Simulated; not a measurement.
## What HfO2 (model cell, started as fluorite) distorts into

Aim: this structure of HfO2 (model cell, started as fluorite) is to be tested for unstable modes, and one is followed downhill.

Calculated with an electronic-structure code; DFT PBE, scalar-relativistic, plane waves, PAW; PAW set soft_1.

### Step 1. Starting point

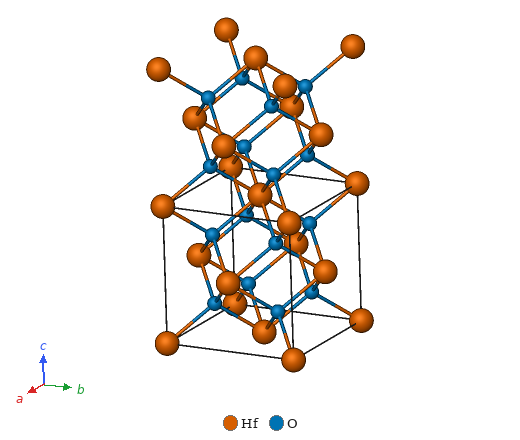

The cell as given, slightly off an axis (hafnium orange, oxygen blue). 1×1×2 cells are drawn. This picture shows the conventional cell, with its axes. Some periodic images of atoms are drawn too.

### Step 2. Response at finite wavevector

The cell comes from relaxations at this level that are not shown. Stability and thermal properties need the whole zone. Linear response on a 4×4×4 q mesh gives force constants as far as a supercell of that size would, and the tensors from the zone-centre run are typed in so that the long-range dipole term is interpolated apart.

input.yaml reads:

```yaml
crystal:
  lattice:
    - [0.0, 2.5490453536, 2.5490453536]
    - [2.5490453536, 0.0, 2.5490453536]
    - [2.5490453536, 2.5490453536, 0.0]
  atoms:
    - { symbol: Hf, position: [0.0, 0.0, 0.0] }
    - { symbol: O, position: [0.25, 0.25, 0.25] }
    - { symbol: O, position: [0.75, 0.75, 0.75] }
kpoints:
  mp_grid: { grid: [8, 8, 8] }
hamiltonian:
  xc: pbe
  pseudopotentials: { kind: paw, paw: { folder: soft_1 } }
scf:
  occupations: { method: fixed }
output:
  eigenvalues: true
phonons:
  method: dfpt
  qmesh: [4, 4, 4]
  temperatures: { t_max: 1000, t_step: 50 }
  qpath:
    path:
      - [[0.0, 0.0, 0.0], [0.5, 0.0, 0.5], [0.625, 0.25, 0.625]]
      - [[0.375, 0.375, 0.75], [0.0, 0.0, 0.0], [0.5, 0.5, 0.5], [0.5, 0.25, 0.75], [0.5, 0.0, 0.5]]
    npoints: 10
  non_analytic_term:
    high_frequency_dielectric_tensor: [[5.304, 0.0, 0.0], [0.0, 5.304, 0.0], [0.0, 0.0, 5.304]]
    born_effective_charges:
      - { species: Hf, tensor: [[5.5447, 0.0, 0.0], [0.0, 5.5447, 0.0], [0.0, 0.0, 5.5447]] }
      - { species: O, tensor: [[-2.7723, 0.0, 0.0], [0.0, -2.7723, 0.0], [0.0, 0.0, -2.7723]] }
      - { species: O, tensor: [[-2.7723, 0.0, 0.0], [0.0, -2.7723, 0.0], [0.0, 0.0, -2.7723]] }
    source: "zone-centre run at this cell"
```

The run is started by

```sh
dft run input.yaml --threads 4 --pin off --max-ram 16384MiB --backend cpu --events-out ev --progress --plain --runs-dir out
```

Numbers of over 12 decimals in the logs are rounded to 6 here.

The log of the run:

```text
Warning: phonons: the dynamical matrix that this run interpolates holds no multipole term above the dipole-dipole one, and a site of this crystal is no centre of inversion, so its interpolated transverse optical and acoustic branches and sound speeds can stay off near Gamma, and the density of states and the thermodynamics with them. What a run solves at a wave vector of phonons.qpoints, Gamma apart, where the deck admits one, is free of this, and under fd what a larger phonons.supercell samples
Engine: dft, aarch64-unknown-linux-gnu
Pseudopotentials: kind: paw
Pseudopotential: Hf, paw, valence charge 26, recommended cutoff 420 eV (normal), soft_1/Hf.paw
Pseudopotential: O, paw, valence charge 6, recommended cutoff 420 eV (normal), soft_1/O.paw
Functional definition: PBE
  parameter kappa = 0.804
  parameter beta = 0.066725
  exchange = pbe_x(kappa = kappa, mu = beta*pi^2/3)
  correlation = pbe_c(beta = beta)
Crystal: 3 atoms, lattice volume = 33.126 Å³
Basis set: ecut = 420 eV, 645 PW (Γ), exchange–correlation on 50×50×50 points (8 copies of the dense FFT grid, shifted against one another)
Bands: 23, of which v1, the nominal top of the filled ones, is band 19 counted from 1 (18 counted from 0)
Symmetry: 48 space group operations
k-points: 29 of 512
Non-local potential: Hf, projectors of the file, l = 0: 3, l = 1: 2, l = 2: 2, l = 3: 3
Non-local potential: O, projectors of the file, l = 0: 2, l = 1: 2, l = 2: 1
PAW form: soft (Blöchl's): semilocal exchange-correlation on the pseudo side does not see the compensation charge
PAW one-centre angular grid: Hf, 590 points (default); XC on 64 Gauss nodes
PAW one-centre angular grid: O, 110 points (default); XC on 64 Gauss nodes
Initial density: superposition of atomic densities (chi_scale 0.1, normalization cell, long waves kept (reshape's long-wave potential 0.00 eV rms))
Initial wavefunctions: pseudopotential atomic-orbital guess
Functional: x = pbe(κ = 0.804, μ = 0.219515), c = pbe(β = 0.066725)
SCF iter   1: F=—  HF=-16862.742437 eV  |F-HF|=—  |Δ(HF+E_count)|=         —  Δρ=8.52e-2  dr2=1.75e0  ethr=3.10e-3  ⟨swp⟩=4.0  Hψ=2193  notcnv=0  defer=57
preconditioner: auto → none  [insulator: Δε(μ)=3.226 eV  Ē_g=19.214 eV  n_scr=14 (ndim 8)  ℏωp=38.7 eV  f_vac=0.002  ε∞_Penn≈5.1]
SCF iter   2: F=—  HF=-16862.293540 eV  |F-HF|=—  |Δ(HF+E_count)|=   4.49e-1  Δρ=3.27e-2  dr2=2.78e-1  ethr=3.10e-3  ⟨swp⟩=2.0  Hψ=1542  notcnv=0  defer=40
SCF iter   3: F=—  HF=-16862.269977 eV  |F-HF|=—  |Δ(HF+E_count)|=   2.36e-2  Δρ=2.56e-2  dr2=1.19e-1  ethr=7.31e-4  ⟨swp⟩=2.0  Hψ=1160  notcnv=0  defer=58
SCF iter   4: F=—  HF=-16862.252995 eV  |F-HF|=—  |Δ(HF+E_count)|=   1.70e-2  Δρ=5.81e-3  dr2=6.90e-3  ethr=3.13e-4  ⟨swp⟩=2.7  Hψ=1275  notcnv=0  defer=58
SCF iter   5: F=—  HF=-16862.256222 eV  |F-HF|=—  |Δ(HF+E_count)|=   3.23e-3  Δρ=2.86e-3  dr2=9.47e-4  ethr=1.82e-5  ⟨swp⟩=2.0  Hψ=1380  notcnv=0  defer=58
SCF iter   6: F=—  HF=-16862.256679 eV  |F-HF|=—  |Δ(HF+E_count)|=   4.57e-4  Δρ=3.01e-4  dr2=1.07e-5  ethr=2.49e-6  ⟨swp⟩=2.1  Hψ=1072  notcnv=0  defer=58
SCF iter   7: F=—  HF=-16862.256688 eV  |F-HF|=—  |Δ(HF+E_count)|=   9.31e-6  Δρ=2.69e-5  dr2=8.40e-8  ethr=2.81e-8  ⟨swp⟩=2.1  Hψ=1152  notcnv=0  defer=1
SCF iter   8: F=—  HF=-16862.256693 eV  |F-HF|=—  |Δ(HF+E_count)|=   4.79e-6  Δρ=2.44e-6  dr2=1.10e-9  ethr=2.21e-10  ⟨swp⟩=2.3  Hψ=1250  notcnv=0
SCF iter   9: F=—  HF=-16862.256693 eV  |F-HF|=—  |Δ(HF+E_count)|=  2.15e-10  Δρ=2.85e-7  dr2=1.85e-11  ethr=2.91e-12  ⟨swp⟩=2.6  Hψ=1295  notcnv=0
SCF iter  10: F=-16862.256693 eV  HF=-16862.256693 eV  |F-HF|=7.28e-12  |Δ(HF+E_count)|=  2.18e-11  Δρ=2.10e-8  dr2=8.07e-14  ethr=1.00e-12  ⟨swp⟩=7.6  Hψ=3946  notcnv=0
SCF 1 converged in 10 iterations: F = -16862.256693 eV  dr2 = 8.07e-14
  greatest PAW one-centre occupation: 0.999 electrons in one spin orbital (limit 2), on the Hf atom at site 0 (counted from 0), in its partial waves of l = 3
NSCF: frozen V_eff on 29 k-points
NSCF: frozen V_eff on 59 k-points
DFPT response loops at q = (0, 0, 0) (fractional): preconditioner auto → none (the input reference at scf.mixing.eps_inf says where Resta's filter doesn't serve); β = 0.50; Broyden in place of MSR1
NSCF: frozen V_eff on 576 k-points
DFPT response loops at q = (0, 0, 0.25) (fractional): mixed as the last ones told, above
NSCF: frozen V_eff on 300 k-points
DFPT response loops at q = (0, 0, -0.5) (fractional): preconditioner auto → Resta (q_TF=auto, 2.791 Å⁻¹)  ε∞=4.0 (no band partly filled); β = 1.00, the filter's whole step (`scf.mixing.beta` (0.50) is not read by the response loops at its default; to damp them type it under 1.00, their step now; it binds the ground state too); Broyden in place of MSR1
NSCF: frozen V_eff on 328 k-points
DFPT response loops at q = (0, 0.25, 0.25) (fractional): preconditioner auto → none (the input reference at scf.mixing.eps_inf says where Resta's filter doesn't serve); β = 0.50; Broyden in place of MSR1
NSCF: frozen V_eff on 1024 k-points
DFPT response loops at q = (0, 0.25, -0.5) (fractional): mixed as the last ones told, above
NSCF: frozen V_eff on 576 k-points
DFPT response loops at q = (0, 0.25, -0.25) (fractional): mixed as the last ones told, above
NSCF: frozen V_eff on 190 k-points
DFPT response loops at q = (0, -0.5, -0.5) (fractional): preconditioner auto → Resta (q_TF=auto, 2.791 Å⁻¹)  ε∞=4.0 (no band partly filled); β = 1.00, the filter's whole step (`scf.mixing.beta` (0.50) is not read by the response loops at its default; to damp them type it under 1.00, their step now; it binds the ground state too); Broyden in place of MSR1
NSCF: frozen V_eff on 328 k-points
DFPT response loops at q = (0.25, -0.5, -0.25) (fractional): preconditioner auto → none (the input reference at scf.mixing.eps_inf says where Resta's filter doesn't serve); β = 0.50; Broyden in place of MSR1
SCF converged after 10 iterations
Free energy (F): -16862.256693 eV
Harris-Foulkes:  -16862.256693 eV  (|F-HF|=7.28e-12)
Internal energy: -16862.256693 eV  (E = F + TS)
E sigma→0 (E₀):  -16862.256693 eV
Fermi energy:    14.511796 eV
--- Per-component energies (eV) ---
  E_band       = -6.312980
  E_kinetic    = 741.473319
  E_local      = -7023.862665  (includes V_loc(G=0)·N_el)
  E_nonlocal   = 168.645947
  E_hartree    = 3346.465184
  E_xc         = -409.483891
  E_vxc        = -437.350772  (∫ρ·V_xc dr)
  E_paw        = -8024.675568  (= ΣΔE_a)
  E_vpaw       = -148.151016  (= ΣTr[D̂ρ^β])
  E_aug_tail   = 0.001820  (compensation charges beyond the density's cutoff)
  E_ewald      = -5660.820840
  E_smearing   = -0.000000  (= −TS)
  E_closure    = 0.000000  (closes the sum)
  Σ components = -16862.256693   (vs F -16862.256693, Δ=0.00e0)
--- Band table (eV; the first three rows and the last of 29) ---
  k-point 0: bands = [... 15 lower, 9.2199, 13.9012, 13.9012, 13.9012, 18.3602, 18.3602, 20.1645, 24.7399]
  k-point 1: bands = [... 15 lower, 9.6373, 13.4415, 13.6224, 13.6224, 18.6372, 18.6372, 20.7761, 24.0668]
  k-point 2: bands = [... 15 lower, 10.6007, 12.5306, 13.1089, 13.1089, 19.0529, 19.0529, 21.4342, 23.5557]
  k-point 28: bands = [... 15 lower, 11.9564, 11.9564, 13.0966, 14.3078, 19.2658, 19.5959, 21.4549, 21.4549]
--- Phonons (Γ-DFPT): 2 representative perturbations + reference (Σ response iterations 7) ---
  ASR residual: 1.717e-5 → 0.000e0 eV/Å²; symmetrization residual: 1.100e-7 eV/Å²
  ASR residual per site (eV/Å²): 1.72e-5 1.59e-5 1.59e-5
  Γ frequencies (cm⁻¹): 0.00 0.00 0.00 216.31 216.31 216.31 563.55 563.55 563.55
--- Phonons (arbitrary-q DFPT): 8 irreducible q on the 4×4×4 mesh ---
  q = [0.0000, 0.0000, 0.0000] (star 1, of the zone-centre solve; hermiticity 2.09e-8, symmetrization 1.74e-12): -0.00 -0.00 0.00 216.31 216.31 216.31 563.55 563.55 563.55
  q = [0.0000, 0.0000, 0.2500] (star 8, 2 solved perturbations on 288 of 512 k-point pairs; hermiticity 8.87e-8, symmetrization 3.76e-12): 73.06 73.06 141.23 303.00 303.00 523.09 538.70 538.70 591.26
  q = [0.0000, 0.0000, -0.5000] (star 4, 2 solved perturbations on 150 of 512 k-point pairs; hermiticity 4.73e-8, symmetrization 6.51e-12): 81.95 81.95 183.41 388.20 388.20 488.40 498.11 498.11 573.79
  q = [0.0000, 0.2500, 0.2500] (star 6, 4 solved perturbations in 528 linear systems a pass and spin channel, the states on 164 of 512 k-point pairs; hermiticity 6.56e-8, symmetrization 3.60e-13): 71.51 71.51 193.07 230.71 230.71 416.31 559.18 559.18 639.30
  q = [0.0000, 0.2500, -0.5000] (star 24, 4 solved perturbations in 1600 linear systems a pass and spin channel, the states on 512 of 512 k-point pairs; hermiticity 4.68e-8, symmetrization 2.24e-13): 85.20 114.90 180.42 247.85 328.87 331.75 528.04 553.74 640.15
  q = [0.0000, 0.2500, -0.2500] (star 12, 4 solved perturbations in 904 linear systems a pass and spin channel, the states on 288 of 512 k-point pairs; hermiticity 1.04e-7, symmetrization 7.84e-13): 82.66 111.29 184.18 197.12 411.36 440.46 459.75 569.04 614.76
  q = [0.0000, -0.5000, -0.5000] (star 3, 4 solved perturbations in 308 linear systems a pass and spin channel, the states on 95 of 512 k-point pairs; hermiticity 3.69e-8, symmetrization 4.52e-13): -230.14 89.30 89.30 248.97 285.51 285.51 546.57 546.57 676.14
  q = [0.2500, -0.5000, -0.2500] (star 6, 4 solved perturbations in 502 linear systems a pass and spin channel, the states on 164 of 512 k-point pairs; hermiticity 4.49e-8, symmetrization 2.31e-13): -89.28 92.57 179.36 179.36 213.33 448.58 448.58 588.61 648.73
  sum rule: each row above includes the acoustic sum rule's correction from the zone centre's row sums; it moved no ω² by more than (0.52 cm⁻¹)²
  mesh force constants: q→R imaginary residual 6.10e-18; ASR residual 1.717e-5 → 0.000e0 eV/Å²; symmetrization residual 5.329e-15 eV/Å²
  interpolated dispersion: 63 rows × 9 modes
  density of states and harmonic sums: on the 24×24×24 q-mesh, interpolated from the force constants of a 4×4×4 supercell (with the dipole–dipole term of supplied tensors)
  largest difference from the sums on the solved wave vectors: F 1.41e-2 eV, S 1.77e-5 and C_V 5.94e-6 eV/K
  zero-point energy: 0.185930 eV/cell   skipped modes (ω ≤ 0): 69, of them read as no rigid motion or as one in doubt: 66 (1.456e-1 modes/cell left out, lowest -230.14 cm⁻¹)   left out of the sums: 1.62e-2 of the cell's modes: C_V's classical limit lies that fraction below 3 k_B per atom; for a crystal, a wire or a layer, F and S can be off by more, and a phonons.interpolated_qmesh denser along its periods is the remedy for the sampling
```

The job ended after 2.3 min (4 threads of Arm Neoverse V1, shared host; peak memory 1.3 GiB; 8.9 min of CPU time).

This step gave:

- gap on the k-mesh: 3.747 eV
- volume per atom: 11.04 Å³
- sum-rule residual before enforcement: 1.72e-5 eV/Å²
- lowest frequency on the path: -230.1 cm⁻¹
- point group: m-3m
- highest frequency on the path or at a solved wavevector: 676.1 cm⁻¹
- highest optical mode at the zone centre (no LO-TO term): 563.5 cm⁻¹
- lowest optical zone-centre mode: 216.3 cm⁻¹
- lowest mode on the q mesh (acoustic modes at Γ apart): -230.1 cm⁻¹

Frequencies (cm⁻¹) solved at each irreducible wavevector; negative means imaginary. Frequencies by wavevector, by row:

```csv
q in reciprocal lattice units,star,mode 1,mode 2,mode 3,mode 4,mode 5,mode 6,mode 7,mode 8,mode 9
0 0 0,1,0,0,0,216.3,216.3,216.3,563.5,563.5,563.5
0 0 0.25,8,73.1,73.1,141.2,303,303,523.1,538.7,538.7,591.3
0 0 -0.5,4,82,82,183.4,388.2,388.2,488.4,498.1,498.1,573.8
0 0.25 0.25,6,71.5,71.5,193.1,230.7,230.7,416.3,559.2,559.2,639.3
0 0.25 -0.5,24,85.2,114.9,180.4,247.8,328.9,331.8,528,553.7,640.1
0 0.25 -0.25,12,82.7,111.3,184.2,197.1,411.4,440.5,459.8,569,614.8
0 -0.5 -0.5,3,-230.1,89.3,89.3,249,285.5,285.5,546.6,546.6,676.1
0.25 -0.5 -0.25,6,-89.3,92.6,179.4,179.4,213.3,448.6,448.6,588.6,648.7
```

Interpolated from a 4×4×4 q mesh, with the LO-TO term (at Γ the limit along the path; where Γ stands inside the path, tables give the limit on arrival). The phonon branches at the labelled points (cm⁻¹):

```csv
point,branch 1,branch 2,branch 3,branch 4,branch 5,branch 6,branch 7,branch 8,branch 9
Γ,0,0,0,216,216,564,564,564,603
X,-230,89,89,249,286,286,547,547,676
U,-120,85,144,203,314,350,521,558,656
jump to K,-120,85,144,203,314,350,521,558,656
Γ,0,0,0,216,216,564,564,564,603
L,82,82,183,388,388,488,498,498,574
W,-89,93,179,179,213,449,449,589,649
X,-230,89,89,249,286,286,547,547,676
```

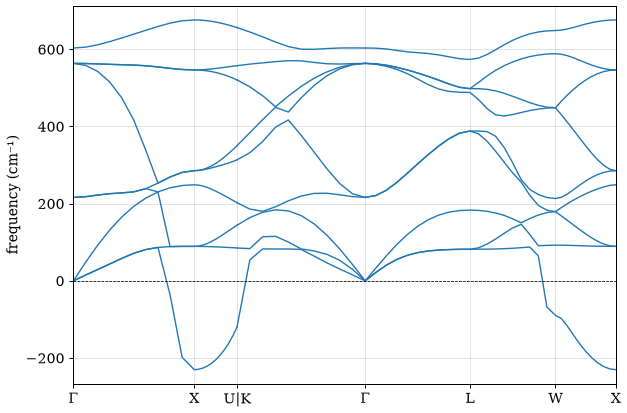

Phonon branches along the path.

Symmetry leaves 8 wavevectors to solve. The lowest mode among them, the acoustic zeros apart, lies at q = (0, -0.5, -0.5) and is imaginary, 230.1i cm⁻¹, so the energy falls along it.

### Step 3. The mode frozen in, largest atomic shift 0 Å

The mode followed lies at q = (0, -0.5, -0.5) with frequency 230.1i cm⁻¹, the softest among the wavevectors solved. At small amplitude the distorted cell has space group no. 137 by a symmetry search on the positions. The undistorted cell that holds it gives the zero of energy on the same k mesh.

System of this step: HfO2 (model cell, started as fluorite). Symmetry: Fm-3m, No. 225, cubic system. The conventional cell has a = 5.098 Å, b = 5.098 Å, c = 5.098 Å, α = 90.00°, β = 90.00°, γ = 90.00°. Hf has 8 O at 2.21 Å nearest. Nearest to O lie 4 Hf at 2.21 Å. Farther neighbours and most contacts between anions are not listed.

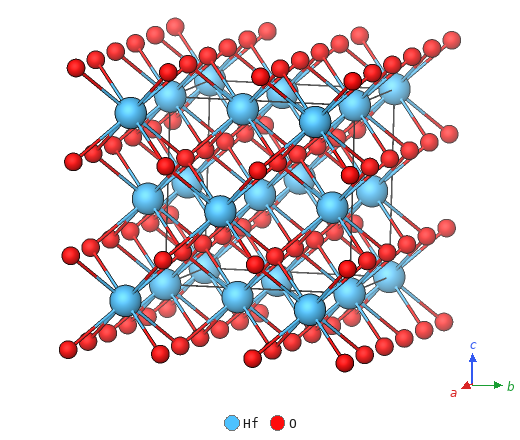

The cell of this step (hafnium blue, oxygen red). 2×1×1 conventional cells are drawn. Some periodic images of atoms are drawn too.

input.yaml reads:

```yaml
crystal:
  lattice:
    - [0.0, -2.5490453536, -2.5490453536]
    - [0.0, 2.5490453536, -2.5490453536]
    - [5.0980907072, 0.0, 0.0]
  atoms:
    - { symbol: Hf, position: [0.5, 0.5, 0.5] }
    - { symbol: Hf, position: [0.0, 0.0, 0.0] }
    - { symbol: O, position: [0.0, 0.5, 0.75] }
    - { symbol: O, position: [0.5, 0.0, 0.25] }
    - { symbol: O, position: [0.0, 0.5, 0.25] }
    - { symbol: O, position: [0.5, 0.0, 0.75] }
kpoints:
  mp_grid: { grid: [6, 6, 6] }
hamiltonian:
  xc: pbe
  pseudopotentials: { kind: paw, paw: { folder: soft_1 } }
scf:
  occupations: { method: gaussian, width: 0.02 }
output:
  forces: true
  stress: true
  eigenvalues: true
```

The log of the run:

```text
[...]
Crystal: 6 atoms, lattice volume = 66.251 Å³
Basis set: ecut = 420 eV, 1281 PW (Γ), exchange–correlation on 50×50×72 points (8 copies of the dense FFT grid, shifted against one another)
Bands: 46, of which v1, the nominal top of the filled ones, is band 38 counted from 1 (37 counted from 0)
Symmetry: 32 space group operations
[...]
k-points: 40 of 216
[...]
k-point 0: bands = [... 34 lower, 13.9012, 13.9012, 13.9012, 14.5118, 18.2585, 18.3602, 18.3602, 19.9354, ... 2 higher]
  k-point 1: bands = [... 34 lower, 13.2665, 13.9123, 13.9123, 13.9957, 18.3850, 18.4473, 18.5915, 19.8046, ... 2 higher]
  k-point 2: bands = [... 34 lower, 13.5420, 13.5420, 13.9083, 13.9083, 18.6882, 18.6954, 18.8978, 19.4715, ... 2 higher]
  k-point 39: bands = [... 34 lower, 13.0966, 13.0966, 14.3078, 14.3078, 19.2658, 19.2658, 19.5959, 19.5959, ... 2 higher]
[key lines of the parts left out:]
SCF converged after 10 iterations
Free energy (F): -33724.513146 eV
Fermi energy:    16.385140 eV
P = ⅓ Tr σ = 0.0048 GPa (0.048 kbar)
```

It took 2.6 s on 4 threads; peak memory 0.42 GiB; 9.6 s of CPU time.

Numbers from this step:

* pressure: 0.004834 GPa
* energy from the undistorted cell: 0 meV/atom

At this level the gap is 3.75 eV on the k-mesh of the self-consistent run, which can miss the band edges.

### Step 4. The mode frozen in, largest atomic shift 0.22 Å

The atoms are moved along the unstable eigenvector, the largest shift by 0.22 Å, with the cell fixed.

input.yaml, the sections that differ from step 3:

```yaml
crystal:
  lattice:
    - [0.0, -2.5490453536, -2.5490453536]
    - [0.0, 2.5490453536, -2.5490453536]
    - [5.0980907072, 0.0, 0.0]
  atoms:
    - { symbol: Hf, position: [0.5, 0.5, 0.5] }
    - { symbol: Hf, position: [0.0, 0.0, 0.0] }
    - { symbol: O, position: [0.0, 0.5, 0.7931534103] }
    - { symbol: O, position: [0.5, 0.0, 0.2068465897] }
    - { symbol: O, position: [0.0, 0.5, 0.2931534103] }
    - { symbol: O, position: [0.5, 0.0, 0.7068465897] }
# kpoints, hamiltonian, scf, output: as in step 3
```

The log of the run:

```text
[...]
Crystal: 6 atoms, lattice volume = 66.251 Å³
Basis set: ecut = 420 eV, 1281 PW (Γ), exchange–correlation on 50×50×72 points (8 copies of the dense FFT grid, shifted against one another)
Bands: 46, of which v1, the nominal top of the filled ones, is band 38 counted from 1 (37 counted from 0)
Symmetry: 16 space group operations
[...]
k-points: 40 of 216
[...]
k-point 0: bands = [... 34 lower, 13.6372, 13.7085, 13.7085, 13.8791, 18.3718, 18.4000, 19.3535, 19.9374, ... 2 higher]
  k-point 1: bands = [... 34 lower, 13.0782, 13.4856, 13.7293, 13.7293, 18.4585, 18.5493, 19.3874, 19.8077, ... 2 higher]
  k-point 2: bands = [... 34 lower, 13.1176, 13.1176, 13.7684, 13.7684, 18.7055, 18.9280, 19.4559, 19.4771, ... 2 higher]
  k-point 39: bands = [... 34 lower, 12.4920, 12.4920, 13.8565, 13.8565, 19.6131, 19.6131, 19.8808, 19.8808, ... 2 higher]
[key lines of the parts left out:]
SCF converged after 10 iterations
Free energy (F): -33724.665462 eV
Fermi energy:    16.148805 eV
P = ⅓ Tr σ = 4.1249 GPa (41.249 kbar)
```

Wall time 2.7 s (4 threads); peak memory 0.42 GiB; 10 s of CPU time.

A gap read on the k-mesh alone can miss the band edges.

Numbers from this step:

* pressure: 4.125 GPa
* gap on the k-mesh: 4.446 eV
* energy from the undistorted cell: -25.39 meV/atom

The energy, extrapolated to zero smearing, is -25.39 meV/atom against the undistorted cell.

### Step 5. Energy along the mode, all amplitudes (two of the runs are shown above)

An imaginary frequency means negative curvature, so the energy should fall and then rise again as anharmonic terms take over.

Numbers from this step:

* depth at the lowest point sampled: 25.39 meV/atom
* largest atomic shift at that point: 0.22 Å

The energy from the parent by largest atomic shift:

```csv
largest atomic shift (Å),energy from the parent (meV/atom)
0.000,0
0.040,-1.63
0.080,-6.12
0.140,-15.7
0.220,-25.4
0.320,-13.8
0.450,71.8
```

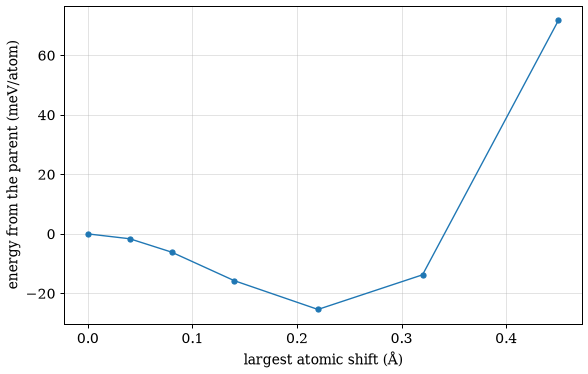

Energy from the parent, plotted against largest atomic shift.

Displacement at unit largest shift by atom:

```csv
atom,x (Å),y (Å),z (Å),size
Hf1,0.00,0.00,0.00,0.00
Hf2,0.00,0.00,0.00,0.00
O3,1.00,0.00,0.00,1.00
O4,-1.00,0.00,0.00,1.00
O5,1.00,0.00,0.00,1.00
O6,-1.00,0.00,0.00,1.00
```

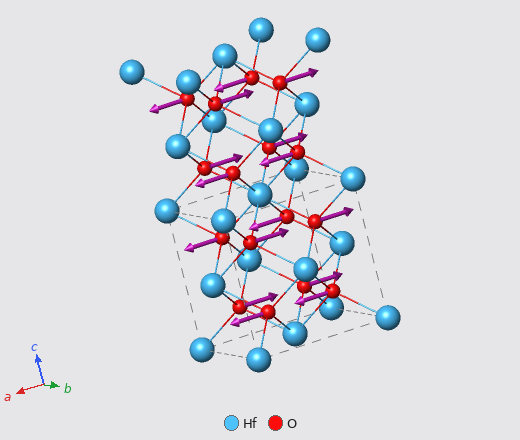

Displacement at unit largest shift as arrows, the longest 1 Å. 1×1×2 conventional cells are drawn. Some periodic images of atoms are drawn too.

The lowest of the steps tried is at 0.22 Å, 25.4 meV/atom below the parent; the bottom of the well need not coincide with a step.

(Continued in part 2 of 3.)

[Logs are printed without paths, hosts, clocks, repeated set-up lines and the standing remarks that a program may print on its own settings, such as how far it seeks lower states.]

[Hosts, paths, dates, database ids (printed as entryN), source tags and the programs' standing remarks are cut or masked in the printed files.]
